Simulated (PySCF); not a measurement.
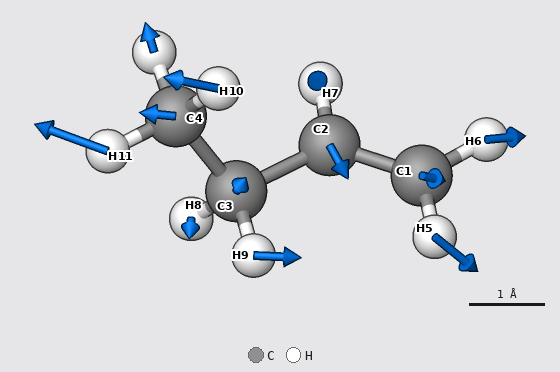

This is a relaxation of C4H8. The starting structure is drawn; blue arrows show the displacements, 30 times their true length. The two geometries are superimposed by the best rigid fit.

Style: ball-and-stick. Shown at a tilt.

The start comes from MMFF94s.

All numbers below come from PySCF 2.14.0, density-fitted response routines, PBE0-D3(BJ)/def2-SVP geometry optimisation, gas phase. 

> Which element moves most?

Hydrogen: up to 0.036 Å, against 0.018 Å for carbon.

> What did the optimiser do to the structure, and how much energy did it gain?

An H atom moves most after the best rigid fit: 0.036 Å. By element the largest moves are H 0.036 Å, C 0.018 Å. Near-neighbour distances that change, for instance: C–H 1.086 → 1.095 Å, C–H 1.096 → 1.105 Å, C–C 1.339 → 1.334 Å, C–C 1.521 → 1.526 Å. Over 4 geometry steps the energy falls by 1.92 kJ/mol. Largest force component: 0.67 eV/Å at the start, 0.0052 eV/Å at the end. The run took roughly 9 core-seconds on a shared host.
